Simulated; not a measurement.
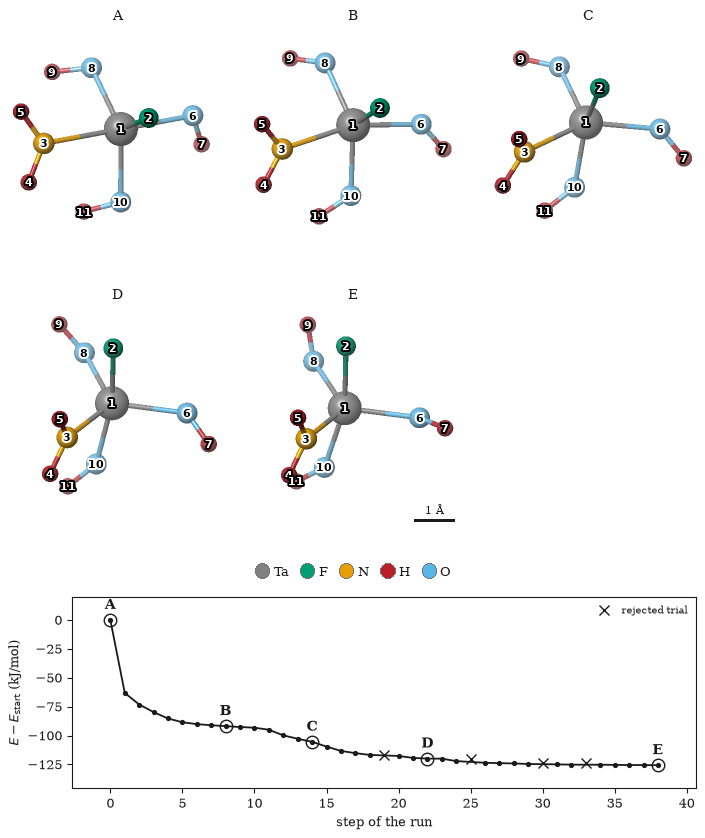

Frames of a relaxation of TaNH5O3F, marked on the history of the run. The picture is a ball-and-stick view, seen at a tilt.

The run prepares the start of a later molecular dynamics calculation, from a guessed geometry.

These are results of RKS PBE/def2-SVP, not measurements. (no spin polarisation; force threshold 0.02 eV/Å; at most 40 steps)

Question: Describe the path.

Answer: The relaxation stopped without meeting its thresholds, so the last structure isn't shown to be converged. After 34 accepted moves (38 points after the start) the energy has fallen by 125.7 kJ/mol. The largest force component goes from 1.8 to 0.039 eV/Å. The line search rejected the trial steps at points 19, 25, 30, 33 of the run, counted from 0. F2 moves most after the best rigid fit: 1.89 Å. By element the largest moves are F 1.89 Å, H 1.75 Å, O 1.06 Å, N 0.90 Å, Ta 0.45 Å. Some distances before and after: Ta1–N3 2.160 → 1.997 Å, Ta1–O10 2.020 → 1.914 Å, Ta1–O6 2.020 → 1.917 Å, Ta1–O8 2.020 → 1.950 Å. Among the angles between lasting bonds that change: N3–Ta1–O6 180.0° → 116.8°, F2–Ta1–O10 120.0° → 165.3°, F2–Ta1–O8 120.0° → 84.7°. Among other motions, groups turn about Ta1–O8 by about 105°. From step 0 to 8: H atoms move most (0.38 Å), energy −91.9 kJ/mol. From step 8 to 14: H5 moves most (0.87 Å), energy −13.6 kJ/mol. From step 14 to 22: F and H atoms move most (0.73 Å), energy −14.5 kJ/mol. From step 22 to 38: H7 moves most (0.56 Å), energy −5.76 kJ/mol.

```tsv
step	E − E(0), kJ/mol	largest force component, eV/Å	note
0	0.00	1.8351	
1	-63.13	1.2248	
2	-73.15	1.4171	
3	-79.72	0.9726	
4	-85.23	0.5425	
5	-88.49	0.3439	
6	-90.12	0.4421	
7	-91.07	0.1687	
8	-91.86	0.2080	
9	-92.61	0.4370	
10	-93.21	0.6743	
11	-94.97	0.5320	
13	-102.78	0.7827	
14	-105.43	0.7456	
16	-113.28	0.6165	
17	-115.23	0.5364	
19	-116.42	0.3314	rejected
20	-117.66	0.4134	
22	-119.92	0.7388	
23	-120.01	0.5743	
25	-120.15	0.6872	rejected
26	-123.56	0.1730	
28	-124.14	0.2144	
29	-124.60	0.2241	
31	-124.92	0.1118	
32	-125.20	0.0653	
34	-125.23	0.0765	
35	-125.39	0.0873	
37	-125.54	0.1414	
38	-125.68	0.0389
```

Run time: the PBE/def2-SVP relaxation behind this (11 atoms in its input) lasted 84 s of wall time on 4 threads of Intel Xeon Platinum 8488C (Sapphire Rapids), with a peak memory of 0.2 GiB. Command: `dft run input.yaml --threads 4 --pin off --max-ram 5120MiB --backend cpu --events-out ev --progress --plain --runs-dir out`. The host was shared, so the time is rough. The program was a development build.
